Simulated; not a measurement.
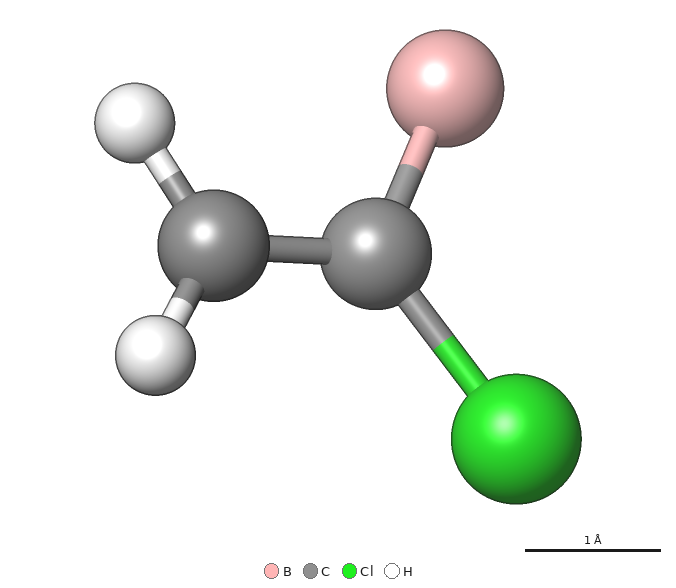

A ball-and-stick model of a molecule.

The geometry was computed by an optimisation with PBE0-D4/def2-TZVP. No frequency run is at hand to confirm it as a minimum.

Description:

It has 6 atoms: 2 carbon, 2 hydrogen, 1 boron and 1 chlorine (C₂H₂BCl). This geometry has Cs symmetry. All atoms lie on one plane. Coordination: 2 C trigonal planar.

More results for the same structure follow; atom numbers are the same in all pictures, views and colours differ.

Dipole moment

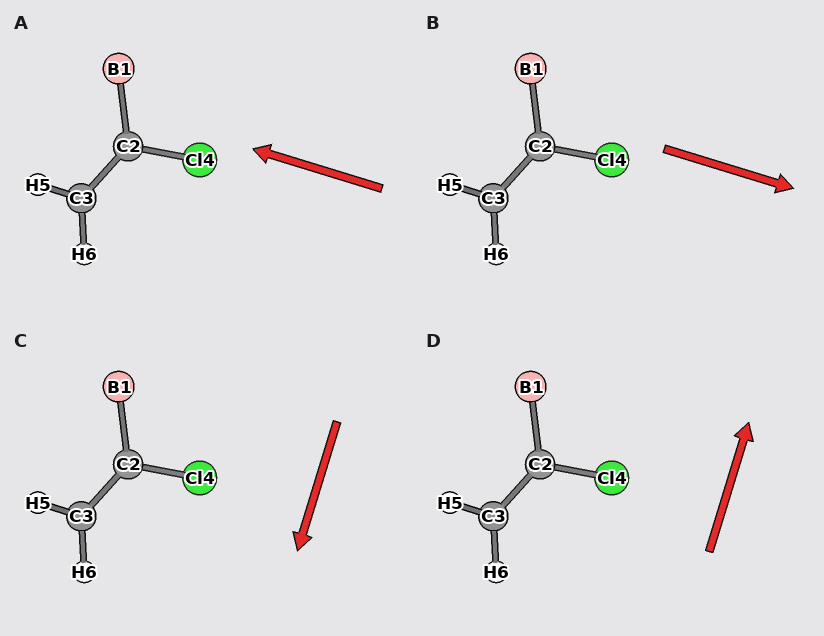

The same molecule four times, each with an arrow. No frequency run is at hand to confirm it as a minimum. Level of theory: RKS PBE0-D4/def2-TZVP.

Which arrow points along the dipole moment, from the negative to the positive end?

Answer. C. The dipole moment is 3.05 D; it points from the side of B1 to the side of H6 (the outermost atoms at the two ends).

Electronic properties

No frequency run is at hand to confirm it as a minimum. Method: RKS PBE0-D4/def2-TZVPP.

Give the LUMO energy (Kohn–Sham orbital) at this level.

Answer. −2.73 eV.

Give the HOMO energy (Kohn–Sham orbital) at this level.

Answer. −6.57 eV.

Charges

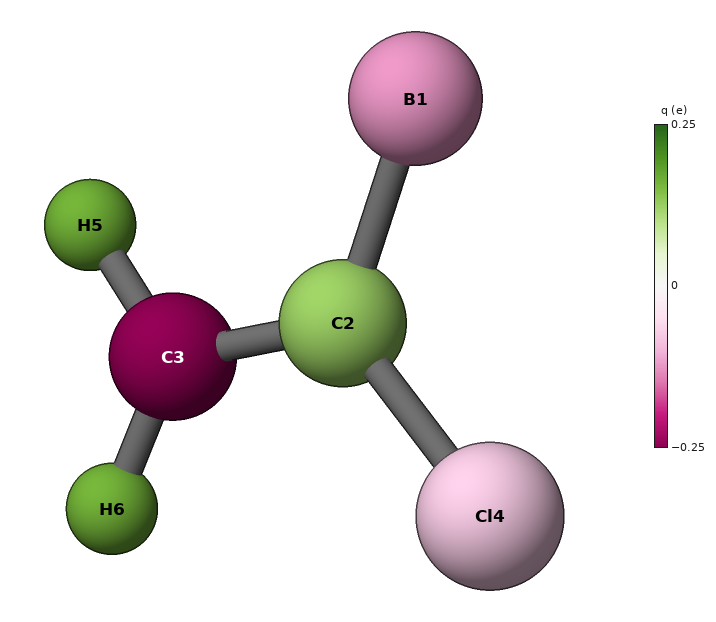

Atoms are coloured by their Mulliken charges. No frequency run is at hand to confirm it as a minimum. Level of theory: RKS PBE0-D4/def2-TZVP.

Which atom carries the highest charge (most positive or least negative)?

Answer. H5, H6 (0.16 e).

And the lowest?

Answer. C3 (−0.25 e).

List the Mulliken charges.

```csv
atom,value (e)
B1,−0.13
C2,0.12
C3,−0.25
Cl4,−0.08
H5,0.16
H6,0.16
```

Mulliken values depend strongly on the basis set and can even reverse the polarity of a bond.

Wall times with 6 atoms in the input: PBE0-D4/def2-TZVPP, 2.2 s; PBE0-D4/def2-TZVP, 33 s. They ran on 2 threads of Arm Neoverse V2. Launch command: `dft run in.yaml --threads 2 --pin off --events-out ev --progress --plain --max-ram 4352MiB`. This isn't a like-for-like benchmark. The hosts were shared, so the times are rough. The program was a development build.
